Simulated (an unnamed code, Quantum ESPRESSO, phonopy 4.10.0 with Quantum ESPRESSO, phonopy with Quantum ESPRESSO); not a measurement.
## YBiS3 (Pm-3m): converging finite-displacement phonons

Aim: how the phonons of YBiS3 (Pm-3m) from displaced cells move with one setting.

Program: Quantum ESPRESSO 7.5. Level of theory: DFT LDA, scalar-relativistic, plane waves, PseudoDojo norm-conserving pseudopotentials (first level). Results are calculated unless marked as measured.

The structure was built from a prototype and need not be the compound's stable phase.

### Step 1. Set-up

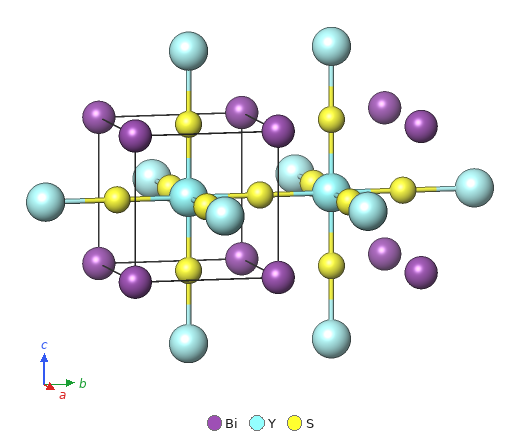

Start, viewed slightly off an axis; bismuth purple, yttrium teal, sulfur yellow. 1×2×1 cells are drawn. Some periodic images of atoms are drawn too.

Coordinates:

```cif
data_structure
_symmetry_space_group_name_H-M 'P 1'
_symmetry_Int_Tables_number 1
_cell_length_a 5.3704
_cell_length_b 5.3704
_cell_length_c 5.3704
_cell_angle_alpha 90.000
_cell_angle_beta 90.000
_cell_angle_gamma 90.000
_cell_volume 154.89
loop_
_atom_site_label
_atom_site_type_symbol
_atom_site_fract_x
_atom_site_fract_y
_atom_site_fract_z
_atom_site_occupancy
Bi1 Bi 0.00000 0.00000 0.00000 1
Y2 Y 0.50000 0.50000 0.50000 1
S3 S 0.50000 0.50000 0.00000 1
S4 S 0.50000 0.00000 0.50000 1
S5 S 0.00000 0.50000 0.50000 1
```

### Step 2. A first look

A cheap run with smearing and empty bands tells whether the crystal has a gap, which sets the smearing width and the k meshes later on.

This step: DFT LDA, scalar-relativistic, plane waves, PAW; PAW set soft_1 (unnamed code).

input.yaml reads:

```yaml
crystal:
  lattice:
    - [5.3704, 0.0, 0.0]
    - [0.0, 5.3704, 0.0]
    - [0.0, 0.0, 5.3704]
  atoms:
    - { symbol: Bi, position: [0.0, 0.0, 0.0] }
    - { symbol: "Y", position: [0.5, 0.5, 0.5] }
    - { symbol: S, position: [0.5, 0.5, 0.0] }
    - { symbol: S, position: [0.5, 0.0, 0.5] }
    - { symbol: S, position: [0.0, 0.5, 0.5] }
kpoints:
  mp_grid: { grid: [4, 4, 4] }
hamiltonian:
  xc: lda
  pseudopotentials: { kind: paw, paw: { folder: soft_1 }, xc_functional: pbe }
scf:
  occupations: { method: gaussian, width: 0.1 }
output:
  forces: true
  stress: true
  eigenvalues: true
```

Run with:

```
> dft run input.yaml --threads 4 --pin off --max-ram 9216MiB --backend cpu --events-out ev --progress --plain --runs-dir out
```

Numbers of over 12 decimals in the logs are rounded to 6 here.

The log of the run:

```text
Engine: dft, aarch64-unknown-linux-gnu
Pseudopotentials: kind: paw
Pseudopotential: Bi, paw, valence charge 15, recommended cutoff 420 eV (normal), soft_1/Bi.paw
Pseudopotential: Y, paw, valence charge 11, recommended cutoff 420 eV (normal), soft_1/Y.paw
Pseudopotential: S, paw, valence charge 6, recommended cutoff 420 eV (normal), soft_1/S.paw
Functional definition: SPW92
  exchange = slater_x
  correlation = pw_c
Crystal: 5 atoms, lattice volume = 154.889 Å³
Basis set: ecut = 420 eV, 2969 PW (Γ)
Bands: 27, of which v1, the nominal top of the filled ones, is band 22 counted from 1 (21 counted from 0)
Symmetry: 48 space group operations
Space group: Pm-3m (ITA 221), of the structure as read, at distance tolerance 5.4e-5 Å
k-points: 10 of 64
Non-local potential: Bi, projectors of the file, l = 0: 2, l = 1: 2, l = 2: 2, l = 3: 1
Non-local potential: Y, projectors of the file, l = 0: 3, l = 1: 2, l = 2: 2, l = 3: 1
[...]
--- Forces (eV/Å), atoms counted from 1 ---
  atom   1  Bi    -0.00000000     0.00000000    -0.00000000
  atom   2  Y      0.00000000     0.00000000     0.00000000
  atom   3  S      0.00000000     0.00000000    -0.00000000
  atom   4  S     -0.00000000     0.00000000     0.00000000
  atom   5  S      0.00000000     0.00000000     0.00000000
  max |Σ_I F_I| component: 1.16e-29 eV/Å
--- Stress (GPa, compression-positive) ---
       -8.065581      -0.000000      -0.000000
       -0.000000      -8.065581       0.000000
        0.000000       0.000000      -8.065581
  P = ⅓ Tr σ = -8.0656 GPa (-80.656 kbar)
--- Band table (eV; the first three rows and the last of 10) ---
  k-point 0: bands = [... 18 lower, 3.8991, 4.0856, 4.0856, 4.0856, 5.9953, 5.9953, 5.9953, 7.2103, ... 1 higher]
  k-point 1: bands = [... 18 lower, 3.4758, 3.7480, 4.1187, 4.1187, 5.1249, 5.6835, 5.6835, 7.2626, ... 1 higher]
  k-point 2: bands = [... 18 lower, 3.4020, 3.6105, 4.2312, 4.2517, 4.2517, 5.3480, 5.3480, 7.3178, ... 1 higher]
  k-point 9: bands = [... 18 lower, 2.3084, 4.7362, 4.7362, 4.7362, 5.8498, 5.8498, 5.8498, 10.1081, ... 1 higher]
[key lines of the parts left out:]
SCF converged after 10 iterations
Free energy (F): -18443.856452 eV
Fermi energy:    4.477685 eV
```

Elapsed: 0.98 s, on 4 threads of Arm Neoverse V1, shared host; peak memory 0.37 GiB.

Worked out from the results:

```yaml
pressure: -8.066 GPa
volume_per_atom: 30.98 Å³
gap_on_the_k_mesh: 0 eV
```

No gap opens on this mesh, so smearing is kept; the start stands at -8.1 GPa.

### Step 3. The level's own cell, Quantum ESPRESSO LDA

A level has its own equilibrium cell, which is sought here. Plane waves with PseudoDojo NC potentials: the basis doesn't move with the atoms and converges with the cutoff.

This step: DFT LDA, scalar-relativistic, plane waves, PseudoDojo norm-conserving pseudopotentials (Quantum ESPRESSO 7.5).

relax.py reads:

```python
import os
import numpy as np
from ase.io import read, write
from ase.calculators.espresso import Espresso, EspressoProfile
from ase.constraints import FixSymmetry
from ase.optimize import BFGS
from ase.filters import FrechetCellFilter

def calculator(label):
    return Espresso(profile=EspressoProfile(command='mpirun -n 4 pw.x -nk 4', pseudo_dir=os.path.abspath('pseudo')), directory=label,
                    pseudopotentials={'Bi': 'Bi.upf', 'Y': 'Y.upf', 'S': 'S.upf'}, kpts=(8, 8, 8),
                    input_data=dict(ecutwfc=81.0, ecutrho=324.0, occupations='smearing', smearing='fd', degauss=0.00735, conv_thr=1e-10,
                                    mixing_beta=0.7, electron_maxstep=200, tprnfor=True, tstress=True))

atoms = read('POSCAR')
atoms.set_constraint(FixSymmetry(atoms, symprec=1e-3))
atoms.calc = calculator('relax')
opt = BFGS(FrechetCellFilter(atoms), trajectory='relax.traj')
if not opt.run(fmax=0.002, steps=80):
    raise RuntimeError('relaxation not converged')
print('cell', atoms.cell.cellpar().round(4), 'volume per atom', round(atoms.get_volume() / len(atoms), 4))
```

POSCAR reads:

```
Bi Y  S 
 1.0000000000000000
     5.3704000000000001    0.0000000000000000    0.0000000000000000
     0.0000000000000000    5.3704000000000001    0.0000000000000000
     0.0000000000000000    0.0000000000000000    5.3704000000000001
 Bi  Y   S  
   1   1   3
Direct
  0.0000000000000000  0.0000000000000000  0.0000000000000000
  0.4999999999999999  0.4999999999999999  0.4999999999999999
  0.4999999999999999  0.4999999999999999  0.0000000000000000
  0.4999999999999999  0.0000000000000000  0.4999999999999999
  0.0000000000000000  0.4999999999999999  0.4999999999999999
```

Run with:

```
> python relax.py
```

The log of the run:

```text

```

Hardware: 4 MPI ranks.

The run was cut off at its time limit.

No relaxed cell came of it, so the runs below take the starting cell.

### Step 4. Forces on displaced atoms, cutoff 25 Ry

At the zone centre all cells move alike, so single atoms of the unit cell are moved, by 0.02 Å along the few directions that symmetry leaves unlike. No relaxation ended before, so this is the starting cell.

forces.py reads:

```python
import os
import numpy as np
from ase.io import read, write
from ase.calculators.espresso import Espresso, EspressoProfile
from glob import glob

def calculator(label):
    return Espresso(profile=EspressoProfile(command='mpirun -n 4 pw.x -nk 4', pseudo_dir=os.path.abspath('pseudo')), directory=label,
                    pseudopotentials={'Bi': 'Bi.upf', 'Y': 'Y.upf', 'S': 'S.upf'}, kpts=(8, 8, 8),
                    input_data=dict(ecutwfc=25.0, ecutrho=100.0, occupations='smearing', smearing='fd', degauss=0.00735, conv_thr=1e-10,
                                    mixing_beta=0.7, electron_maxstep=200, tprnfor=True, tstress=False))

forces = []
for name in sorted(glob('POSCAR-*')):
    atoms = read(name, format='vasp')
    atoms.calc = calculator(name.replace('POSCAR', 'disp'))
    forces.append(atoms.get_forces())
    print(name, 'energy', round(atoms.get_potential_energy(), 6), 'eV  largest force', round(float(abs(forces[-1]).max()), 5), 'eV/A', flush=True)
np.save('forces.npy', np.array(forces))
```

POSCAR is that of step 3.

displace.py reads:

```python
import phonopy
from phonopy.interface.calculator import read_crystal_structure, write_supercells_with_displacements

cell, info = read_crystal_structure('POSCAR', interface_mode='vasp')
ph = phonopy.Phonopy(cell, supercell_matrix=[1, 1, 1], primitive_matrix='P')
ph.generate_displacements(distance=0.02)
write_supercells_with_displacements('vasp', ph.supercell, ph.supercells_with_displacements)
ph.save('phonopy_disp.yaml')
print(len(ph.supercells_with_displacements), 'displaced supercells of', len(ph.supercell), 'atoms')
```

Run with:

```
> python displace.py
> python forces.py
```

The log of the run:

```text
POSCAR-001 energy -4201.541921 eV  largest force 0.0985 eV/A
POSCAR-002 energy -4201.539891 eV  largest force 0.12044 eV/A
POSCAR-003 energy -4201.540385 eV  largest force 0.11035 eV/A
```

The largest force components lie between 0.099 and 0.12 eV/Å.

### Step 5. Force constants by phonopy, cutoff 25 Ry

Forces over shifts give the constants, symmetry fills in the rest, and the drift of the forces is removed so that the acoustic modes vanish at Γ.

phonons.py reads:

```python
import numpy as np
import phonopy

ph = phonopy.load('phonopy_disp.yaml', produce_fc=False, is_nac=False)
f = np.load('forces.npy')
ph.forces = f - f.mean(axis=1, keepdims=True)
ph.produce_force_constants()
ph.symmetrize_force_constants()
ph.run_qpoints([[0, 0, 0]])
print('THz', np.round(ph.qpoints.frequencies[0], 3))
ph.set_irreps([0, 0, 0], degeneracy_tolerance=0.05)
ph.show_irreps()
```

Run with:

```
> python phonons.py
```

The log of the run:

```text
THz [-4.647 -4.647 -4.647 -4.598 -4.598 -4.598 -0.    -0.    -0.     1.462
  1.462  1.462  8.584  8.584  8.584]

-------------------------------
  Irreducible representations
-------------------------------
q-point: [0. 0. 0.]
Point group: m-3m
Point group at q-point: m-3m

Original rotation matrices:

     1         2         3         4         5         6
 --------  --------  --------  --------  --------  --------
  1  0  0  -1  0  0   0 -1  0   0  1  0  -1  0  0   1  0  0
  0  1  0   0 -1  0   1  0  0  -1  0  0   0 -1  0   0  1  0
  0  0  1   0  0 -1   0  0  1   0  0 -1   0  0  1   0  0 -1

     7         8         9        10        11        12
 --------  --------  --------  --------  --------  --------
  0  1  0   0 -1  0   1  0  0  -1  0  0   0 -1  0   0  1  0
 -1  0  0   1  0  0   0 -1  0   0  1  0  -1  0  0   1  0  0
  0  0  1   0  0 -1   0  0 -1   0  0  1   0  0 -1   0  0  1

    13        14        15        16        17        18
 --------  --------  --------  --------  --------  --------
 -1  0  0   1  0  0   0  1  0   0 -1  0   0  0  1   0  0 -1
  0  1  0   0 -1  0   1  0  0  -1  0  0   1  0  0  -1  0  0
  0  0 -1   0  0  1   0  0 -1   0  0  1   0  1  0   0 -1  0

    19        20        21        22        23        24
 --------  --------  --------  --------  --------  --------
  0  0  1   0  0 -1   0  0  1   0  0 -1   0  0  1   0  0 -1
  0 -1  0   0  1  0  -1  0  0   1  0  0   0  1  0   0 -1  0
  1  0  0  -1  0  0   0 -1  0   0  1  0  -1  0  0   1  0  0

    25        26        27        28        29        30
 --------  --------  --------  --------  --------  --------
  0  0 -1   0  0  1   0  0 -1   0  0  1   0  0 -1   0  0  1
  1  0  0  -1  0  0   0 -1  0   0  1  0  -1  0  0   1  0  0
  0 -1  0   0  1  0  -1  0  0   1  0  0   0  1  0   0 -1  0

    31        32        33        34        35        36
 --------  --------  --------  --------  --------  --------
  0  0 -1   0  0  1   0  1  0   0 -1  0   1  0  0  -1  0  0
[...]
37        38        39        40        41        42
 --------  --------  --------  --------  --------  --------
[...]
43        44        45        46        47        48
 --------  --------  --------  --------  --------  --------
[...]
Transformation matrix:

 1.000  0.000  0.000
 0.000  1.000  0.000
 0.000  0.000  1.000

Rotation matrices after transformation matrix:

     E         i        C4        S4       C4^2       sgh
 --------  --------  --------  --------  --------  --------
[...]
C4        S4       C4^2       sgh       C2        sgd
 --------  --------  --------  --------  --------  --------
[...]
C4^2       sgh       C2        sgd       C3        S6
 --------  --------  --------  --------  --------  --------
[...]
C2        sgd       C3        S6        C4        S4
 --------  --------  --------  --------  --------  --------
[...]
C3        S6        C2        sgd       C3        S6
 --------  --------  --------  --------  --------  --------
[...]
C4        S4        C3        S6        C4        S4
 --------  --------  --------  --------  --------  --------
[...]
0  1  0   0 -1  0   0  0  1   0  0 -1   0  0  1   0  0 -1
  1  0  0  -1  0  0   1  0  0  -1  0  0   0 -1  0   0  1  0

    C3        S6        C2        sgd       C3        S6
 --------  --------  --------  --------  --------  --------
  0 -1  0   0  1  0  -1  0  0   1  0  0   0 -1  0   0  1  0
  0  0  1   0  0 -1   0  0  1   0  0 -1   0  0 -1   0  0  1
 -1  0  0   1  0  0   0  1  0   0 -1  0   1  0  0  -1  0  0

    C2        sgd       C3        S6        C4        S4
 --------  --------  --------  --------  --------  --------
 -1  0  0   1  0  0   0  1  0   0 -1  0   1  0  0  -1  0  0
  0  0 -1   0  0  1   0  0 -1   0  0  1   0  0 -1   0  0  1
  0 -1  0   0  1  0  -1  0  0   1  0  0   0  1  0   0 -1  0

Character table:

  1 (  -4.647): Not found. Try adjusting tolerance value in IRREPS.
    ( 6,   0.0) ( 6, 180.0) ( 0,   0.0) ( 0,   0.0) ( 2, 180.0) ( 2,   0.0)
    ( 0,   0.0) ( 0,   0.0) ( 2, 180.0) ( 2,   0.0) ( 0,   0.0) ( 0,   0.0)
    ( 2, 180.0) ( 2,   0.0) ( 0,   0.0) ( 0,   0.0) ( 0,   0.0) ( 0,   0.0)
    ( 0,   0.0) ( 0,   0.0) ( 0,   0.0) ( 0,   0.0) ( 0,   0.0) ( 0,   0.0)
    ( 0,   0.0) ( 0,   0.0) ( 0,   0.0) ( 0,   0.0) ( 0,   0.0) ( 0,   0.0)
    ( 0,   0.0) ( 0,   0.0) ( 0,   0.0) ( 0,   0.0) ( 0,   0.0) ( 0,   0.0)
    ( 0,   0.0) ( 0,   0.0) ( 0,   0.0) ( 0,   0.0) ( 0,   0.0) ( 0,   0.0)
    ( 0,   0.0) ( 0,   0.0) ( 0,   0.0) ( 0,   0.0) ( 0,   0.0) ( 0,   0.0)

  7 (  -0.000): T1u
    ( 3,   0.0) ( 3, 180.0) ( 1,   0.0) ( 1, 180.0) ( 1, 180.0) ( 1,   0.0)
    ( 1,   0.0) ( 1, 180.0) ( 1, 180.0) ( 1,   0.0) ( 1, 180.0) ( 1,   0.0)
    ( 1, 180.0) ( 1,   0.0) ( 1, 180.0) ( 1,   0.0) ( 0,   0.0) ( 0,   0.0)
    ( 1, 180.0) ( 1,   0.0) ( 0,   0.0) ( 0,   0.0) ( 1,   0.0) ( 1, 180.0)
    ( 0,   0.0) ( 0,   0.0) ( 1, 180.0) ( 1,   0.0) ( 0,   0.0) ( 0,   0.0)
    ( 1,   0.0) ( 1, 180.0) ( 0,   0.0) ( 0,   0.0) ( 1,   0.0) ( 1, 180.0)
    ( 0,   0.0) ( 0,   0.0) ( 1, 180.0) ( 1,   0.0) ( 0,   0.0) ( 0,   0.0)
    ( 1, 180.0) ( 1,   0.0) ( 0,   0.0) ( 0,   0.0) ( 1,   0.0) ( 1, 180.0)

 10 (   1.462): T1u
[...]
13 (   8.584): T1u
    ( 3,   0.0) ( 3, 180.0) ( 1,   0.0) ( 1, 180.0) ( 1, 180.0) ( 1,   0.0)
    ( 1,   0.0) ( 1, 180.0) ( 1, 180.0) ( 1,   0.0) ( 1, 180.0) ( 1,   0.0)
    ( 1, 180.0) ( 1,   0.0) ( 1, 180.0) ( 1,   0.0) ( 0,   0.0) ( 0,   0.0)
    ( 1, 180.0) ( 1,   0.0) ( 0,   0.0) ( 0,   0.0) ( 1,   0.0) ( 1, 180.0)
    ( 0,   0.0) ( 0,   0.0) ( 1, 180.0) ( 1,   0.0) ( 0,   0.0) ( 0,   0.0)
    ( 1,   0.0) ( 1, 180.0) ( 0,   0.0) ( 0,   0.0) ( 1,   0.0) ( 1, 180.0)
    ( 0,   0.0) ( 0,   0.0) ( 1, 180.0) ( 1,   0.0) ( 0,   0.0) ( 0,   0.0)
    ( 1, 180.0) ( 1,   0.0) ( 0,   0.0) ( 0,   0.0) ( 1,   0.0) ( 1, 180.0)
```

Worked out from the results:

```
highest optical zone-centre mode (no LO-TO term) : 286.3 cm⁻¹
lowest optical zone-centre mode                  : -155.0 cm⁻¹
```

No LO-TO term; unit eigenvectors of the mass-weighted matrix. The modes at Γ (shares of kinetic energy by element, %) (negative means imaginary):

```
mode  frequency (cm⁻¹)  Bi %  Y %  S %
   1            -155.0    29    0   71
   2            -155.0    29    0   71
   3            -155.0    29    0   71
   4            -153.4     0    0  100
   5            -153.4     0    0  100
   6            -153.4     0    0  100
   7               0.0    53   23   24
   8               0.0    53   23   24
   9               0.0    53   23   24
  10              48.8    18   59   22
  11              48.8    18   59   22
  12              48.8    18   59   22
  13             286.3     0   18   82
  14             286.3     0   18   82
  15             286.3     0   18   82
```

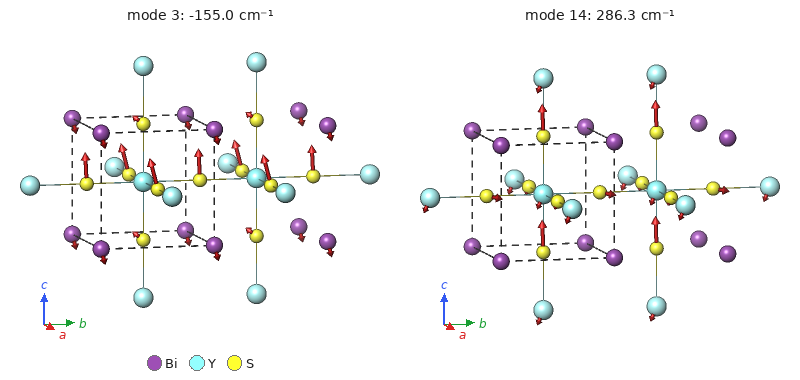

Displacement patterns of modes 3 and 14 at Γ; arrows are exaggerated. 1×2×1 cells are drawn. Some periodic images of atoms are drawn too.

The lowest optical mode at Γ is imaginary, 155i cm⁻¹.

### Step 6. Forces on displaced atoms, cutoff 37 Ry

The cutoff sets the plane-wave basis or, with atomic orbitals, the real-space grid on which the energy ripples as atoms move; second derivatives magnify both errors, so it is scanned. No relaxation ended before, so this is the starting cell.

Changes to forces.py since step 4:

```diff
@@ -9,3 +9,3 @@
                     pseudopotentials={'Bi': 'Bi.upf', 'Y': 'Y.upf', 'S': 'S.upf'}, kpts=(8, 8, 8),
-                    input_data=dict(ecutwfc=25.0, ecutrho=100.0, occupations='smearing', smearing='fd', degauss=0.00735, conv_thr=1e-10,
+                    input_data=dict(ecutwfc=37.0, ecutrho=148.0, occupations='smearing', smearing='fd', degauss=0.00735, conv_thr=1e-10,
                                     mixing_beta=0.7, electron_maxstep=200, tprnfor=True, tstress=False))
```

POSCAR is that of step 4.

displace.py is that of step 4.

Run with:

```
> python displace.py
> python forces.py
```

The log of the run:

```text
POSCAR-001 energy -4240.609229 eV  largest force 0.08674 eV/A
POSCAR-002 energy -4240.607314 eV  largest force 0.12089 eV/A
POSCAR-003 energy -4240.60777 eV  largest force 0.11086 eV/A
```

The largest force components lie between 0.087 and 0.12 eV/Å.

### Step 7. From forces to phonons, cutoff 37 Ry

phonons.py is that of step 5.

Run with:

```
> python phonons.py
```

The log of the run:

```text
THz [-4.277 -4.277 -4.277 -4.264 -4.264 -4.264 -0.    -0.     0.     1.504
  1.504  1.504  8.605  8.605  8.605]

-------------------------------
  Irreducible representations
-------------------------------
q-point: [0. 0. 0.]
Point group: m-3m
Point group at q-point: m-3m

Original rotation matrices:

     1         2         3         4         5         6
 --------  --------  --------  --------  --------  --------
  1  0  0  -1  0  0   0 -1  0   0  1  0  -1  0  0   1  0  0
  0  1  0   0 -1  0   1  0  0  -1  0  0   0 -1  0   0  1  0
  0  0  1   0  0 -1   0  0  1   0  0 -1   0  0  1   0  0 -1

     7         8         9        10        11        12
 --------  --------  --------  --------  --------  --------
[...]
13        14        15        16        17        18
 --------  --------  --------  --------  --------  --------
[...]
37        38        39        40        41        42
[...]
43        44        45        46        47        48
[...]
Transformation matrix:

 1.000  0.000  0.000
 0.000  1.000  0.000
[...]
C2        sgd       C3        S6        C4        S4
[...]
C3        S6        C2        sgd       C3        S6
[...]
C4        S4        C3        S6        C4        S4
[...]
C3        S6        C2        sgd       C3        S6
 --------  --------  --------  --------  --------  --------
[...]
C2        sgd       C3        S6        C4        S4
 --------  --------  --------  --------  --------  --------
[...]
0  0 -1   0  0  1   0  0 -1   0  0  1   0  0 -1   0  0  1
  0 -1  0   0  1  0  -1  0  0   1  0  0   0  1  0   0 -1  0

Character table:

  1 (  -4.277): Not found. Try adjusting tolerance value in IRREPS.
    ( 6,   0.0) ( 6, 180.0) ( 0,   0.0) ( 0,   0.0) ( 2, 180.0) ( 2,   0.0)
    ( 0,   0.0) ( 0,   0.0) ( 2, 180.0) ( 2,   0.0) ( 0,   0.0) ( 0,   0.0)
    ( 2, 180.0) ( 2,   0.0) ( 0,   0.0) ( 0,   0.0) ( 0,   0.0) ( 0,   0.0)
[...]
7 (  -0.000): T1u
[...]
10 (   1.504): T1u
[...]
13 (   8.605): T1u
[...]
( 0,   0.0) ( 0,   0.0) ( 1, 180.0) ( 1,   0.0) ( 0,   0.0) ( 0,   0.0)
    ( 1, 180.0) ( 1,   0.0) ( 0,   0.0) ( 0,   0.0) ( 1,   0.0) ( 1, 180.0)
```

The highest optical mode goes from 286.3 cm⁻¹ in the first run to 287.0 cm⁻¹ in the same cell.

(Continued in part 2 of 2.)

[Host names and launcher messages were left out of these logs when they were recorded.]

[Logs are printed without paths, hosts, clocks, repeated set-up lines and the standing remarks that a program may print on its own settings, such as how far it seeks lower states.]

[Hosts, paths, dates, database ids (printed as entryN), source tags and the programs' standing remarks are cut or masked in the printed files.]
